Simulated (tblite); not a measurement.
**Run report: C4H9NSi2, geometry relaxation (part 1 of 4)**

C4H9NSi2, computed with GFN2-xTB geometry optimisation, gas phase (tblite 0.8.0).

It belongs to a series of runs on one base structure; here: ring closed by a new C-Si bond.

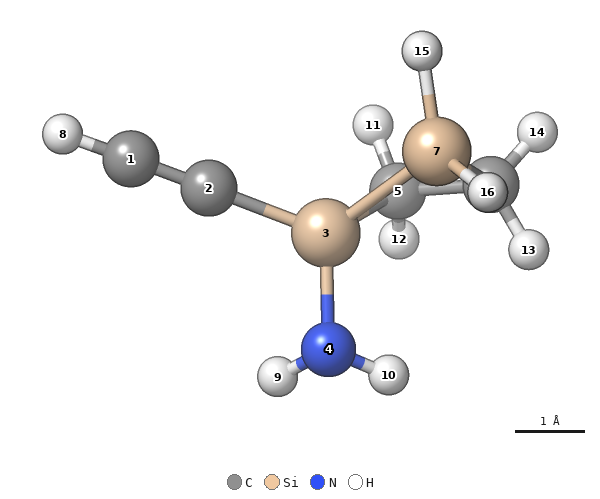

Fig. 1: The structure as given in the input (ball-and-stick view, seen at a tilt; atoms are numbered from 1 in the order of the input).

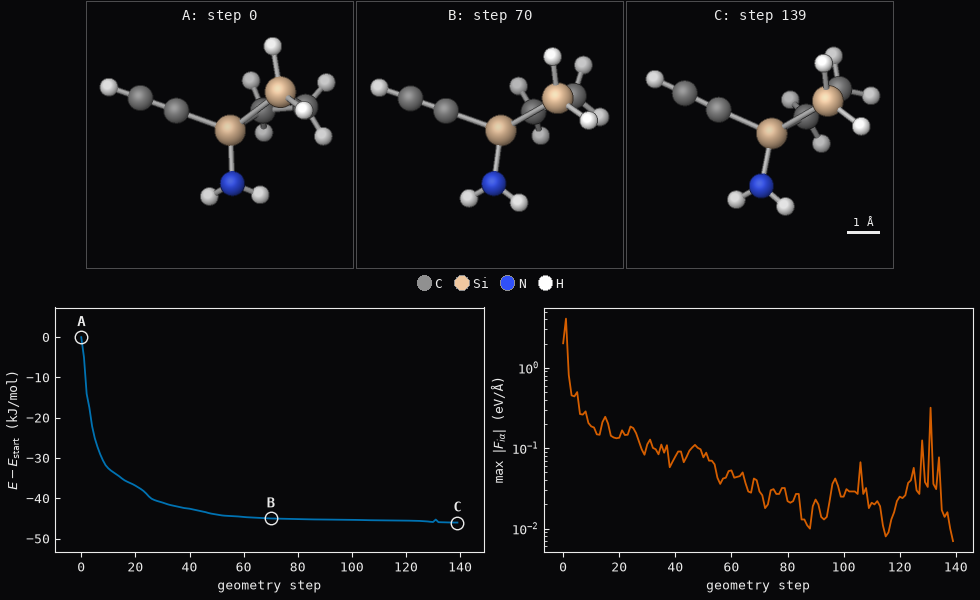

Fig. 2: Frames of the relaxation (ball-and-stick view, seen at a tilt) above the curves, on which the letters mark them (steps are counted from 0).

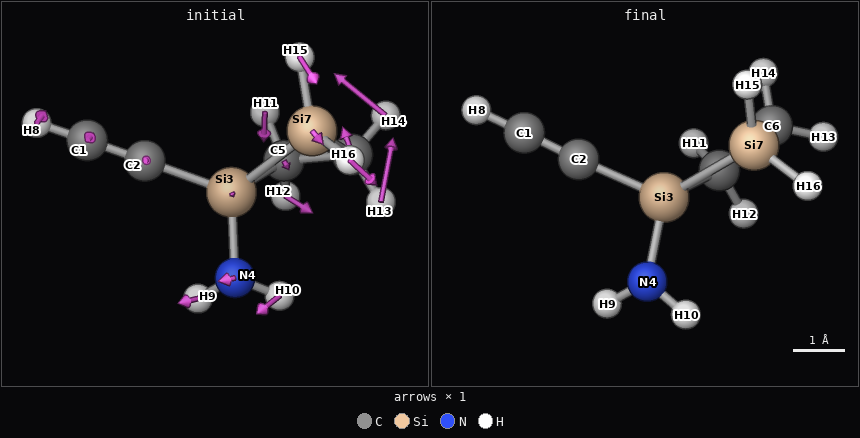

Fig. 3: Before (left) and after (right) the relaxation, at one scale (ball-and-stick view, seen at a tilt). The pink arrows give the displacements, at true length. The atom that moves furthest after the best rigid fit is H13 (1.41 Å). Largest moves by element: H 1.41 Å, C 0.61 Å, N 0.40 Å, Si 0.38 Å. Distances before and after: Si3–Si7 2.234 → 2.322 Å, Si7–H16 1.504 → 1.471 Å, C2–Si3 1.828 → 1.856 Å, Si3–N4 1.704 → 1.730 Å. Among the angles that change: Si3–N4–H9 109.5° → 119.5°, N4–Si3–C5 111.1° → 120.8°, C2–Si3–N4 112.1° → 103.1°. Over 139 geometry steps the energy falls by 46.0 kJ/mol. Largest force component: 2 eV/Å at the start, 0.007 eV/Å at the end. (Atoms are counted from 1 in the order of the input.)

These pictures come from the run below.

## Input file
```
{"job": {"kind": "relax", "xc": "GFN2-xTB", "basis": "xTB"}, "charge": 0, "multiplicity": 1}
C      3.388700    -0.621300     0.433900
C      2.232500    -0.246300     0.392100
Si     0.496600     0.325500     0.354400
N      0.350400     1.958000     0.820700
C     -0.444000    -0.010500    -1.283000
C     -1.829600    -0.331900    -0.632400
Si    -1.092300    -1.119700     0.968100
H      4.401700    -0.937100     0.471300
H      1.092900     2.498300     0.394600
H     -0.531800     2.348900     0.511600
H     -0.009300    -0.852100    -1.845500
H     -0.465800     0.848900    -1.965700
H     -2.439900     0.553000    -0.391100
H     -2.441400    -1.028000    -1.205700
H     -0.794700    -2.559600     0.779600
H     -1.921700    -0.817100     2.185600
```

The first line tells a small driver script what to run in tblite; the rest is the geometry in Å.

Launched with:
```bash
OMP_NUM_THREADS=1 python <driver script> task.json out
```

## What the program printed
```
step      E/eV     max force
  0    -527.94519    2.056
  1    -527.99667    4.287
  2    -528.09099    0.829
  3    -528.12651    0.496
  4    -528.17386    0.551
  5    -528.20505    0.555
  6    -528.22742    0.371
  7    -528.24629    0.322
  8    -528.26194    0.292
  9    -528.27455    0.223
 10    -528.28260    0.196
 11    -528.28847    0.190
 12    -528.29322    0.172
 13    -528.29773    0.170
 14    -528.30289    0.234
 15    -528.30849    0.261
 16    -528.31338    0.215
 17    -528.31697    0.152
 18    -528.32004    0.153
 19    -528.32332    0.154
 20    -528.32708    0.174
 21    -528.33122    0.201
 22    -528.33563    0.190
 23    -528.34073    0.177
 24    -528.34731    0.225
 25    -528.35496    0.226
 26    -528.36076    0.165
 27    -528.36399    0.129
 28    -528.36644    0.110
 29    -528.36847    0.097
 30    -528.37051    0.126
 31    -528.37290    0.131
 32    -528.37520    0.110
 33    -528.37708    0.108
 34    -528.37858    0.116
 35    -528.38002    0.140
 36    -528.38160    0.128
 37    -528.38331    0.117
 38    -528.38462    0.071
 39    -528.38545    0.073
 40    -528.38636    0.101
 41    -528.38782    0.124
 42    -528.38931    0.120
 43    -528.39069    0.076
 44    -528.39195    0.080
 45    -528.39344    0.121
 46    -528.39536    0.150
 47    -528.39741    0.137
 48    -528.39900    0.104
 49    -528.40017    0.099
 50    -528.40137    0.098
 51    -528.40263    0.116
 52    -528.40368    0.091
 53    -528.40437    0.070
 54    -528.40473    0.072
 55    -528.40514    0.059
 56    -528.40549    0.045
 57    -528.40594    0.050
 58    -528.40636    0.051
 59    -528.40706    0.061
 60    -528.40771    0.058
 61    -528.40825    0.049
 62    -528.40864    0.050
 63    -528.40909    0.063
 64    -528.40959    0.065
 65    -528.41000    0.042
 66    -528.41025    0.041
 67    -528.41048    0.038
 68    -528.41081    0.048
 69    -528.41122    0.054
 70    -528.41154    0.038
 71    -528.41168    0.026
 72    -528.41175    0.019
 73    -528.41183    0.021
 74    -528.41202    0.030
 75    -528.41222    0.031
 76    -528.41243    0.035
 77    -528.41262    0.034
 78    -528.41283    0.040
 79    -528.41302    0.038
 80    -528.41316    0.029
 81    -528.41326    0.028
 82    -528.41338    0.027
 83    -528.41357    0.030
 84    -528.41379    0.034
 85    -528.41394    0.022
 86    -528.41399    0.013
 87    -528.41401    0.012
 88    -528.41404    0.012
 89    -528.41412    0.019
 90    -528.41423    0.025
 91    -528.41435    0.024
 92    -528.41442    0.018
 93    -528.41445    0.015
 94    -528.41448    0.017
 95    -528.41455    0.023
 96    -528.41466    0.036
 97    -528.41481    0.042
 98    -528.41495    0.035
 99    -528.41506    0.032
100    -528.41511    0.027
101    -528.41518    0.032
102    -528.41528    0.031
103    -528.41548    0.030
104    -528.41565    0.038
105    -528.41579    0.037
106    -528.41590    0.078
107    -528.41603    0.035
108    -528.41614    0.036
109    -528.41627    0.024
110    -528.41634    0.022
111    -528.41644    0.021
112    -528.41653    0.028
113    -528.41663    0.021
114    -528.41669    0.012
115    -528.41672    0.012
116    -528.41674    0.013
117    -528.41678    0.015
118    -528.41683    0.020
119    -528.41690    0.027
120    -528.41701    0.031
121    -528.41715    0.032
122    -528.41730    0.033
123    -528.41747    0.043
124    -528.41765    0.040
125    -528.41781    0.068
126    -528.41821    0.040
127    -528.41889    0.033
128    -528.41920    0.127
129    -528.42005    0.051
130    -528.42059    0.034
131    -528.41429    0.330
132    -528.42103    0.037
133    -528.42126    0.032
134    -528.42127    0.085
135    -528.42173    0.019
136    -528.42183    0.018
137    -528.42195    0.017
138    -528.42199    0.011
139    -528.42203    0.009
```

## Trajectory as extended XYZ (Å, eV, eV/Å), 50 of the 140 frames kept, from step=0 to step=139
```
16
Properties=species:S:1:pos:R:3:forces:R:3 step=0 energy=-527.94519
C     3.3887   -0.6213    0.4339   -1.0320   0.3900  -0.0380
C     2.2325   -0.2463    0.3921    2.0190  -0.3870  -0.0170
Si    0.4966    0.3255    0.3544    0.6010  -0.7760  -0.3350
N     0.3504    1.9580    0.8207    0.1040   0.9350  -0.1290
C    -0.4440   -0.0105   -1.2830   -0.2200   0.5480  -0.4020
C    -1.8296   -0.3319   -0.6324    0.4310  -0.7670   0.0560
Si   -1.0923   -1.1197    0.9681   -1.2870  -0.4610   1.1760
H     4.4017   -0.9371    0.4713   -0.3530   0.0520  -0.0100
H     1.0929    2.4983    0.3946   -0.0270   0.3570   0.2410
H    -0.5318    2.3489    0.5116    0.0700   0.1680   0.2320
H    -0.0093   -0.8521   -1.8455   -0.4950   0.2120   0.2220
H    -0.4658    0.8489   -1.9657   -0.1960  -0.2320  -0.0870
H    -2.4399    0.5530   -0.3911    0.4020  -0.2390  -0.3430
H    -2.4414   -1.0280   -1.2057   -0.0320   0.2730  -0.2600
H    -0.7947   -2.5596    0.7796   -0.1910   0.3040   0.1250
H    -1.9217   -0.8171    2.1856    0.2060  -0.3770  -0.4320
16
Properties=species:S:1:pos:R:3:forces:R:3 step=3 energy=-528.12651
C     3.3996   -0.6222    0.4341   -0.2660   0.1270  -0.0180
C     2.2612   -0.2418    0.3883    0.4540   0.0840  -0.0800
Si    0.5156    0.3024    0.3460   -0.1510   0.0060   0.0900
N     0.3570    1.9737    0.8160    0.1550  -0.1190  -0.2480
C    -0.4523    0.0028   -1.2896   -0.0380   0.0340   0.1280
C    -1.8130   -0.3589   -0.6277    0.0120  -0.1940  -0.0060
Si   -1.1357   -1.1334    1.0045    0.0230   0.1010  -0.1120
H     4.3919   -0.9369    0.4712    0.3920  -0.1690   0.0230
H     1.0977    2.5224    0.4021   -0.0260   0.3200   0.1690
H    -0.5324    2.3599    0.5205    0.1390   0.1080   0.1710
H    -0.0322   -0.8430   -1.8373   -0.2550   0.0090  -0.0070
H    -0.4776    0.8457   -1.9758   -0.2640   0.0080  -0.1480
H    -2.4178    0.5374   -0.4075    0.3260  -0.2360  -0.1780
H    -2.4433   -1.0180   -1.2206    0.0260   0.0680  -0.2490
H    -0.8049   -2.5479    0.7869   -0.1860   0.0380   0.1550
H    -1.9213   -0.8334    2.1773   -0.3410  -0.1820   0.3110
16
Properties=species:S:1:pos:R:3:forces:R:3 step=6 energy=-528.22742
C     3.4242   -0.6226    0.4337    0.2360  -0.0410  -0.0060
C     2.2975   -0.2116    0.3725   -0.0310   0.1090  -0.0490
Si    0.5192    0.2920    0.3511    0.2190   0.0870  -0.1030
N     0.3810    1.9686    0.7834    0.0660   0.2660  -0.0580
C    -0.4619    0.0099   -1.2825    0.0430  -0.0750  -0.2040
C    -1.8013   -0.3990   -0.6326   -0.1140   0.1010  -0.1950
Si   -1.1619   -1.1277    1.0200    0.0180   0.1000   0.1380
H     4.4255   -0.9556    0.4739   -0.1230   0.0260  -0.0020
H     1.1025    2.5832    0.4292   -0.0010  -0.0220   0.1440
H    -0.5147    2.3818    0.5509    0.1190  -0.0370   0.1500
H    -0.0781   -0.8383   -1.8362    0.1500  -0.1590  -0.1810
H    -0.5245    0.8423   -1.9974   -0.1630  -0.1770   0.2230
H    -2.3675    0.5042   -0.4376   -0.2470   0.2450   0.1300
H    -2.4402   -1.0077   -1.2671    0.0720  -0.1570  -0.1150
H    -0.8384   -2.5387    0.8152   -0.1080  -0.1150   0.1480
H    -1.9690   -0.8719    2.2120   -0.1360  -0.1540  -0.0210
16
Properties=species:S:1:pos:R:3:forces:R:3 step=9 energy=-528.27455
C     3.4475   -0.6199    0.4312   -0.1500   0.0950  -0.0340
C     2.3287   -0.1836    0.3571    0.0660   0.0070  -0.0170
Si    0.5408    0.3013    0.3375   -0.0720   0.0420  -0.1860
N     0.4049    1.9826    0.7626    0.0480  -0.1590   0.1350
C    -0.4625   -0.0067   -1.2948   -0.0350  -0.1870   0.0720
C    -1.8090   -0.4052   -0.6516   -0.0040   0.0670   0.2030
Si   -1.1716   -1.1105    1.0364   -0.0220  -0.0030  -0.1080
H     4.4392   -0.9663    0.4757    0.0410  -0.0130   0.0050
H     1.1154    2.6242    0.4606    0.2060   0.0860   0.0020
H    -0.4964    2.3942    0.5877   -0.0930   0.0620   0.0580
H    -0.0839   -0.8549   -1.8606    0.1090  -0.0030  -0.0840
H    -0.5722    0.8244   -1.9880    0.0520   0.0480  -0.0590
H    -2.3700    0.5104   -0.4418   -0.1320  -0.0770  -0.0800
H    -2.4280   -1.0212   -1.3068    0.0620   0.0050   0.1380
H    -0.8741   -2.5446    0.8544   -0.0830   0.1010   0.1410
H    -2.0165   -0.9151    2.2291    0.0060  -0.0720  -0.1870
16
Properties=species:S:1:pos:R:3:forces:R:3 step=11 energy=-528.28847
C     3.4501   -0.6150    0.4283   -0.0060   0.0330  -0.0270
C     2.3341   -0.1747    0.3519   -0.0510   0.0390  -0.0380
Si    0.5451    0.3072    0.3206   -0.0730  -0.0120  -0.0260
N     0.4138    1.9844    0.7651    0.0370   0.0080   0.0070
C    -0.4638   -0.0217   -1.2987   -0.0510   0.0800  -0.0270
C    -1.8141   -0.4003   -0.6474    0.0420  -0.0910   0.0570
Si   -1.1725   -1.1046    1.0347    0.0330   0.0110  -0.0560
H     4.4405   -0.9680    0.4763    0.0010   0.0100   0.0060
H     1.1290    2.6337    0.4711    0.0020  -0.0670   0.0610
H    -0.4939    2.3982    0.6025    0.1010   0.0090   0.0790
H    -0.0735   -0.8622   -1.8750   -0.0460   0.0610   0.0260
H    -0.5802    0.8186   -1.9838    0.0930  -0.0240  -0.0750
H    -2.3863    0.5129   -0.4446   -0.0070  -0.1350  -0.1330
H    -2.4197   -1.0270   -1.3056   -0.0030   0.0240   0.1810
H    -0.8884   -2.5419    0.8744   -0.0490   0.0730   0.0890
H    -2.0279   -0.9307    2.2188   -0.0250  -0.0170  -0.1230
16
Properties=species:S:1:pos:R:3:forces:R:3 step=14 energy=-528.30289
C     3.4510   -0.6050    0.4214    0.0240   0.0040  -0.0200
C     2.3364   -0.1608    0.3404   -0.0310  -0.0030  -0.0420
Si    0.5432    0.3120    0.3030    0.0850   0.0040   0.0860
N     0.4284    1.9831    0.7692    0.0130   0.0160  -0.0010
C    -0.4706   -0.0253   -1.3055    0.0550   0.1080  -0.0500
C    -1.8113   -0.4065   -0.6400    0.0090   0.0140  -0.1740
Si   -1.1694   -1.0964    1.0308    0.0780   0.0420   0.1040
H     4.4404   -0.9675    0.4776   -0.0850   0.0590  -0.0050
H     1.1453    2.6367    0.4899    0.0040  -0.0860   0.0500
H    -0.4780    2.4062    0.6293    0.0790   0.0210   0.0740
H    -0.0735   -0.8603   -1.8840   -0.0680  -0.0020   0.0440
H    -0.5778    0.8119   -1.9938    0.0020   0.0230  -0.0780
H    -2.4006    0.4964   -0.4661   -0.0040   0.0350   0.0010
H    -2.4158   -1.0354   -1.2839   -0.1000  -0.2110  -0.0060
H    -0.9093   -2.5320    0.9068    0.0340  -0.0960   0.0080
H    -2.0459   -0.9483    2.1935   -0.0960   0.0720   0.0100
16
Properties=species:S:1:pos:R:3:forces:R:3 step=17 energy=-528.31697
C     3.4517   -0.5911    0.4101   -0.0410   0.0080  -0.0100
C     2.3393   -0.1445    0.3201    0.0200  -0.0330  -0.0260
Si    0.5487    0.3185    0.2923   -0.0520  -0.0010  -0.0370
N     0.4487    1.9806    0.7750    0.0110  -0.0390   0.0920
C    -0.4724   -0.0175   -1.3185   -0.0200  -0.0560   0.0050
C    -1.8085   -0.4142   -0.6519   -0.0610  -0.0040   0.0240
Si   -1.1579   -1.0821    1.0371   -0.1010  -0.0510  -0.0220
H     4.4341   -0.9602    0.4785    0.0460   0.0270  -0.0130
H     1.1695    2.6330    0.5196    0.1320   0.0110   0.0000
H    -0.4502    2.4208    0.6732   -0.0620   0.0540   0.0470
H    -0.0831   -0.8591   -1.8891    0.0380  -0.0390   0.0010
H    -0.5772    0.8091   -2.0185   -0.0360   0.0640  -0.0350
H    -2.4156    0.4798   -0.4926    0.0090   0.0350   0.0320
H    -2.4217   -1.0743   -1.2613    0.0760  -0.1140  -0.0550
H    -0.9296   -2.5316    0.9473    0.0870  -0.0070  -0.0300
H    -2.0834   -0.9584    2.1673   -0.0460   0.1430   0.0260
16
Properties=species:S:1:pos:R:3:forces:R:3 step=20 energy=-528.32708
C     3.4481   -0.5840    0.4022    0.0250  -0.0140  -0.0030
C     2.3345   -0.1433    0.3050   -0.0480  -0.0070  -0.0220
Si    0.5431    0.3216    0.2848   -0.0770   0.0100   0.0040
N     0.4594    1.9792    0.7932    0.0220   0.0530  -0.0030
C    -0.4770   -0.0155   -1.3283   -0.0850  -0.0150  -0.0050
C    -1.8157   -0.4191   -0.6593    0.0310  -0.0820   0.0300
Si   -1.1639   -1.0817    1.0371   -0.0890   0.0030  -0.0540
H     4.4325   -0.9478    0.4762    0.0330   0.0270  -0.0190
H     1.1969    2.6196    0.5363   -0.0650  -0.0710   0.0490
H    -0.4383    2.4340    0.7041    0.1310  -0.0060   0.0460
H    -0.0815   -0.8631   -1.8890    0.0110   0.0350  -0.0060
H    -0.5774    0.8144   -2.0351   -0.0510  -0.1210   0.0920
H    -2.4252    0.4766   -0.5010   -0.0020  -0.1220  -0.0520
H    -2.4142   -1.1150   -1.2520    0.1070   0.1350  -0.0260
H    -0.9212   -2.5342    0.9605    0.0420   0.0800  -0.0110
H    -2.1077   -0.9328    2.1541    0.0170   0.0940  -0.0200
```

Cost: the GFN2-xTB geometry optimisation behind this (16 atoms in its input) took 1.8 s of wall time on one thread of Arm Neoverse N1, with a peak memory of 0.18 GiB. The host was shared with other jobs, which can slow a run.
